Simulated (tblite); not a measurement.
**Geometry relaxation of BSi₃H₉O₅ (part 1 of 2)**

- system: BSi₃H₉O₅
- method: GFN2-xTB geometry optimisation, gas phase (tblite 0.8.0)

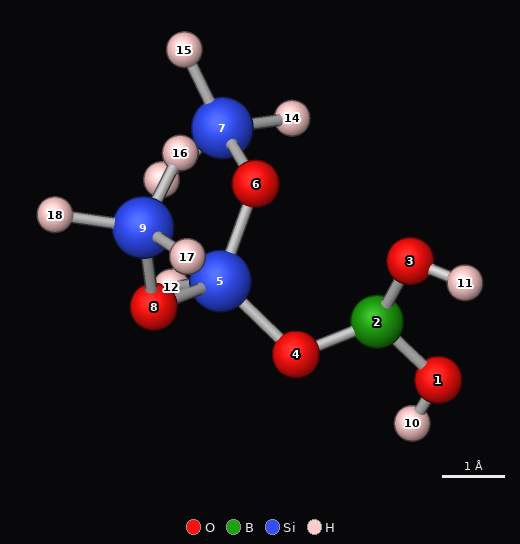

The input geometry (ball-and-stick view, seen at a tilt; atoms are numbered from 1 in the order of the input). Bond lengths as drawn: B–O 1.44 to 1.48 Å, H–O 0.98 to 1.00 Å, H–Si 1.46 to 1.49 Å and O–Si 1.68 to 1.73 Å.

Results in brief

| quantity | value |
| --- | --- |
| outcome | converged |
| total energy | −864.6236 eV |
| hardware | 1 CPU thread, shared host |

Input file
```
{"job": {"kind": "relax", "xc": "GFN2-xTB", "basis": "xTB"}, "charge": 0, "multiplicity": 1}
O      3.803916    -0.088366    -0.320378
B      2.368049    -0.076916     0.007718
O      2.054456    -0.200704     1.445027
O      1.488507    -0.758078    -0.908264
Si    -0.145174    -0.274814    -0.796531
O     -0.520229     0.595433     0.590226
Si    -1.054239     2.167974     0.099772
O     -1.152371    -1.650215    -0.975014
Si    -2.243951    -1.802104     0.337411
H      3.956844    -0.126817    -1.285475
H      2.875247    -0.558205     1.890742
H     -0.411697     0.580908    -1.984786
H     -1.253124     2.108707    -1.343631
H      0.037966     3.132077     0.326747
H     -2.304450     2.540996     0.758498
H     -2.214317    -0.574415     1.121187
H     -1.741588    -2.973569     1.111772
H     -3.600488    -2.090172    -0.162295
```

The first line tells a small driver script what to run in tblite; the rest is the geometry in Å.

Launched with:
```bash
OMP_NUM_THREADS=1 python <driver script> task.json out
```

What the program printed
```
step      E/eV     max force
  0    -861.55853    4.087
  1    -862.51545    2.798
  2    -863.24059    1.639
  3    -863.37036    0.794
  4    -863.47170    0.825
  5    -863.60172    1.109
  6    -863.77376    1.088
  7    -863.95168    1.218
  8    -864.07385    1.030
  9    -864.16623    0.612
 10    -864.21047    0.453
 11    -864.24649    0.447
 12    -864.27449    0.477
 13    -864.30387    0.522
 14    -864.33051    0.525
 15    -864.35356    0.310
 16    -864.36744    0.258
 17    -864.38106    0.351
 18    -864.39664    0.365
 19    -864.41490    0.272
 20    -864.42498    0.249
 21    -864.43148    0.196
 22    -864.44090    0.217
 23    -864.45022    0.259
 24    -864.45944    0.229
 25    -864.46471    0.162
 26    -864.46862    0.154
 27    -864.47222    0.156
 28    -864.47663    0.193
 29    -864.48177    0.183
 30    -864.48660    0.179
 31    -864.49044    0.173
 32    -864.49304    0.111
 33    -864.49573    0.089
 34    -864.49970    0.110
 35    -864.50190    0.099
 36    -864.50393    0.104
 37    -864.50542    0.102
 38    -864.50735    0.136
 39    -864.50945    0.133
 40    -864.51151    0.105
 41    -864.51333    0.093
 42    -864.51522    0.106
 43    -864.51668    0.144
 44    -864.51858    0.158
 45    -864.52014    0.096
 46    -864.52222    0.100
 47    -864.52315    0.129
 48    -864.52501    0.100
 49    -864.52637    0.062
 50    -864.52685    0.050
 51    -864.52725    0.050
 52    -864.52766    0.060
 53    -864.52819    0.050
 54    -864.52907    0.058
 55    -864.53004    0.073
 56    -864.53080    0.060
 57    -864.53128    0.057
 58    -864.53165    0.053
 59    -864.53218    0.071
 60    -864.53303    0.082
 61    -864.53418    0.073
 62    -864.53529    0.061
 63    -864.53610    0.064
 64    -864.53670    0.069
 65    -864.53739    0.071
 66    -864.53830    0.088
 67    -864.53936    0.112
 68    -864.54051    0.092
 69    -864.54166    0.080
 70    -864.54225    0.050
 71    -864.54257    0.046
 72    -864.54293    0.051
 73    -864.54338    0.063
 74    -864.54403    0.074
 75    -864.54463    0.066
 76    -864.54504    0.045
 77    -864.54532    0.045
 78    -864.54558    0.045
 79    -864.54586    0.033
 80    -864.54607    0.032
 81    -864.54621    0.027
 82    -864.54636    0.030
 83    -864.54657    0.039
 84    -864.54690    0.046
 85    -864.54730    0.045
 86    -864.54767    0.044
 87    -864.54796    0.038
 88    -864.54823    0.046
 89    -864.54856    0.048
 90    -864.54900    0.058
 91    -864.54958    0.054
 92    -864.55030    0.052
 93    -864.55100    0.084
 94    -864.55159    0.068
 95    -864.55211    0.067
 96    -864.55271    0.055
 97    -864.55356    0.066
 98    -864.55456    0.115
 99    -864.55570    0.128
100    -864.55687    0.105
101    -864.55798    0.096
102    -864.55907    0.093
103    -864.55985    0.077
104    -864.56033    0.046
105    -864.56049    0.041
106    -864.56066    0.028
107    -864.56087    0.040
108    -864.56110    0.041
109    -864.56138    0.059
110    -864.56167    0.061
111    -864.56195    0.041
112    -864.56220    0.031
113    -864.56242    0.034
114    -864.56267    0.048
115    -864.56307    0.064
116    -864.56376    0.074
117    -864.56474    0.074
118    -864.56577    0.096
119    -864.56655    0.105
120    -864.56782    0.108
121    -864.56927    0.118
122    -864.57172    0.097
123    -864.57387    0.115
124    -864.57618    0.138
125    -864.57766    0.191
126    -864.57905    0.209
127    -864.58157    0.165
128    -864.58325    0.087
129    -864.58487    0.089
130    -864.58728    0.100
131    -864.58823    0.085
132    -864.58925    0.053
133    -864.58960    0.044
134    -864.58978    0.045
135    -864.58996    0.035
136    -864.59016    0.039
137    -864.59048    0.041
138    -864.59081    0.044
139    -864.59111    0.046
140    -864.59136    0.042
141    -864.59164    0.033
142    -864.59194    0.034
143    -864.59222    0.041
144    -864.59244    0.035
145    -864.59262    0.033
146    -864.59281    0.031
147    -864.59307    0.038
148    -864.59330    0.044
149    -864.59351    0.042
150    -864.59374    0.039
151    -864.59407    0.049
152    -864.59450    0.050
153    -864.59492    0.046
154    -864.59526    0.041
155    -864.59559    0.047
156    -864.59588    0.040
157    -864.59618    0.037
158    -864.59642    0.037
159    -864.59663    0.046
160    -864.59690    0.058
161    -864.59730    0.057
162    -864.59779    0.056
163    -864.59820    0.047
164    -864.59846    0.036
165    -864.59862    0.032
166    -864.59879    0.033
167    -864.59901    0.038
168    -864.59928    0.030
169    -864.59947    0.038
170    -864.59970    0.033
171    -864.59993    0.028
172    -864.60015    0.027
173    -864.60036    0.035
174    -864.60060    0.038
175    -864.60083    0.034
176    -864.60108    0.028
177    -864.60138    0.048
178    -864.60181    0.063
179    -864.60229    0.063
180    -864.60279    0.062
181    -864.60324    0.051
182    -864.60370    0.052
183    -864.60419    0.072
184    -864.60479    0.085
185    -864.60548    0.085
186    -864.60617    0.063
187    -864.60677    0.049
188    -864.60736    0.050
189    -864.60774    0.055
190    -864.60800    0.045
191    -864.60820    0.034
192    -864.60842    0.034
193    -864.60862    0.033
194    -864.60878    0.025
195    -864.60888    0.019
196    -864.60896    0.018
197    -864.60901    0.013
198    -864.60905    0.012
199    -864.60908    0.013
200    -864.60911    0.012
201    -864.60911    0.012
202    -864.61012    0.027
203    -864.61048    0.052
204    -864.61086    0.032
205    -864.61096    0.094
206    -864.61142    0.057
207    -864.61174    0.072
208    -864.61233    0.090
209    -864.61327    0.075
210    -864.61414    0.103
211    -864.61455    0.167
212    -864.61336    0.285
213    -864.61696    0.286
214    -864.61567    0.267
215    -864.61710    0.144
216    -864.61948    0.108
217    -864.62007    0.129
218    -864.62123    0.068
219    -864.62154    0.098
220    -864.62221    0.068
221    -864.62220    0.117
222    -864.62262    0.099
223    -864.62230    0.155
224    -864.62301    0.034
225    -864.62296    0.056
226    -864.62324    0.018
227    -864.62327    0.026
228    -864.62338    0.021
229    -864.62343    0.029
230    -864.62350    0.015
231    -864.62351    0.023
232    -864.62355    0.009
233    -864.62357    0.013
234    -864.62359    0.013
235    -864.62361    0.012
236    -864.62362    0.008
237    -864.62363    0.005
```

Trajectory as extended XYZ (Å, eV, eV/Å), 12 of the 28 frames kept, from step=0 to step=237
```
18
Properties=species:S:1:pos:R:3:forces:R:3 step=0 energy=-861.55853
O     3.8039   -0.0884   -0.3204   -2.8780   0.6420  -0.3080
B     2.3680   -0.0769    0.0077    1.4670  -3.6760   1.0200
O     2.0545   -0.2007    1.4450    2.0420  -0.0360  -2.3240
O     1.4885   -0.7581   -0.9083   -0.8610   2.9490   1.8090
Si   -0.1452   -0.2748   -0.7965    0.4090  -2.1320  -0.2870
O    -0.5202    0.5954    0.5902   -0.0660   1.4950  -2.8010
Si   -1.0542    2.1680    0.0998    0.6210  -0.6560   0.9110
O    -1.1524   -1.6502   -0.9750    0.3840   2.2550   1.8960
Si   -2.2440   -1.8021    0.3374    0.5940  -0.8560  -0.4750
H     3.9568   -0.1268   -1.2855   -0.1880  -0.0720   0.9170
H     2.8752   -0.5582    1.8907   -1.3140   0.9110  -0.5980
H    -0.4117    0.5809   -1.9848    0.4490  -0.9920   0.2290
H    -1.2531    2.1087   -1.3436   -0.4190   0.5710   0.1190
H     0.0380    3.1321    0.3267   -0.1300  -0.2720   0.1530
H    -2.3045    2.5410    0.7585    0.1510  -0.2990   0.1340
H    -2.2143   -0.5744    1.1212   -0.4640  -0.3390   0.0880
H    -1.7416   -2.9736    1.1118   -0.1260   0.3760  -0.2740
H    -3.6005   -2.0902   -0.1623    0.3310   0.1310  -0.2080
18
Properties=species:S:1:pos:R:3:forces:R:3 step=18 energy=-864.39664
O     3.7308   -0.1995   -0.3275    0.1330   0.0170   0.0640
B     2.4690   -0.4732    0.1027   -0.0710   0.1660  -0.0870
O     2.2036   -0.5391    1.4262   -0.2510   0.0390  -0.2000
O     1.4976   -0.6116   -0.8255   -0.2020  -0.1490   0.0060
Si   -0.0716   -0.2999   -0.9926   -0.0660   0.1040  -0.0650
O    -0.4619    0.9672   -0.0679    0.0070  -0.0320  -0.2320
Si   -1.0965    2.4496    0.0452    0.1270  -0.0680  -0.1070
O    -1.0417   -1.5067   -0.5557    0.0020   0.1050   0.1100
Si   -2.2561   -1.8831    0.4633    0.0400  -0.0680  -0.0030
H     3.7927   -0.1335   -1.2791    0.0780  -0.0260  -0.0180
H     2.9090   -0.2053    1.9696    0.2870  -0.0790   0.2120
H    -0.2331   -0.0305   -2.4207    0.0520  -0.0840   0.2620
H    -1.5629    2.8564   -1.2850   -0.0250   0.0330   0.0890
H     0.0103    3.2732    0.5150    0.0440   0.1520   0.0250
H    -2.1726    2.3549    1.0190   -0.1400  -0.0050   0.0690
H    -2.6239   -0.8465    1.4359    0.1030  -0.0070  -0.1200
H    -1.7866   -3.0848    1.1395    0.0320  -0.0830   0.0600
H    -3.3627   -2.1359   -0.4499   -0.1500  -0.0170  -0.0670
18
Properties=species:S:1:pos:R:3:forces:R:3 step=45 energy=-864.52014
O     3.7766   -0.3045   -0.2984    0.0190   0.0010   0.0010
B     2.4862   -0.4021    0.1349    0.0210   0.0020   0.0350
O     2.2569   -0.4327    1.4696   -0.0740  -0.0060   0.0170
O     1.4790   -0.4707   -0.7542    0.0380  -0.0410  -0.0030
Si   -0.0832   -0.2601   -1.0601    0.0420   0.0330   0.0120
O    -0.4856    1.2560   -0.7038   -0.0800   0.0200  -0.0490
Si   -1.1211    2.5602    0.0073    0.0440   0.0630   0.0170
O    -1.0201   -1.2927   -0.2620   -0.0020  -0.0310  -0.0370
Si   -2.2950   -1.9445    0.4913    0.0160  -0.0110   0.0770
H     3.8803   -0.2704   -1.2479   -0.0140  -0.0180  -0.0130
H     3.0470   -0.3876    2.0103   -0.0160  -0.0010  -0.0820
H    -0.2134   -0.4688   -2.4895    0.0300   0.0040   0.0480
H    -1.7822    3.2920   -1.0746   -0.0150  -0.0090  -0.0040
H    -0.0052    3.3261    0.5686   -0.0180  -0.0290   0.0000
H    -2.0721    2.1570    1.0417   -0.0190  -0.0260   0.0150
H    -2.7923   -1.0085    1.4984   -0.0030   0.0310   0.0120
H    -1.7841   -3.1759    1.0893    0.0110  -0.0140   0.0060
H    -3.3283   -2.2213   -0.5080    0.0200   0.0310  -0.0500
18
Properties=species:S:1:pos:R:3:forces:R:3 step=63 energy=-864.53610
O     3.7663   -0.3719   -0.2789    0.0040  -0.0300   0.0140
B     2.4684   -0.3681    0.1464    0.0220   0.0180  -0.0050
O     2.2157   -0.3919    1.4768    0.0200   0.0000  -0.0030
O     1.4782   -0.3394   -0.7596    0.0220   0.0220  -0.0200
Si   -0.0876   -0.2244   -1.0882    0.0080   0.0140   0.0190
O    -0.6301    1.2787   -0.8919   -0.0210  -0.0290   0.0110
Si   -1.1523    2.5235    0.0053    0.0090  -0.0200  -0.0600
O    -0.9381   -1.2519   -0.1925   -0.0220  -0.0270  -0.0180
Si   -2.2447   -1.8964    0.5112   -0.0160  -0.0220   0.0120
H     3.8624   -0.3666   -1.2304    0.0190   0.0110   0.0160
H     3.0093   -0.4321    2.0126   -0.0340   0.0130  -0.0140
H    -0.1741   -0.5357   -2.4984   -0.0220  -0.0170  -0.0200
H    -1.8374    3.3504   -0.9896   -0.0090   0.0150   0.0320
H     0.0246    3.1884    0.5644   -0.0170   0.0140   0.0440
H    -2.0679    2.0513    1.0470    0.0310   0.0120  -0.0120
H    -2.7588   -0.9763    1.5288    0.0110  -0.0050  -0.0400
H    -1.7561   -3.1457    1.0925   -0.0030   0.0020   0.0090
H    -3.2345   -2.1400   -0.5426   -0.0020   0.0290   0.0340
```

Hardware used: one thread of Arm Neoverse V1. The machine was shared with other jobs.
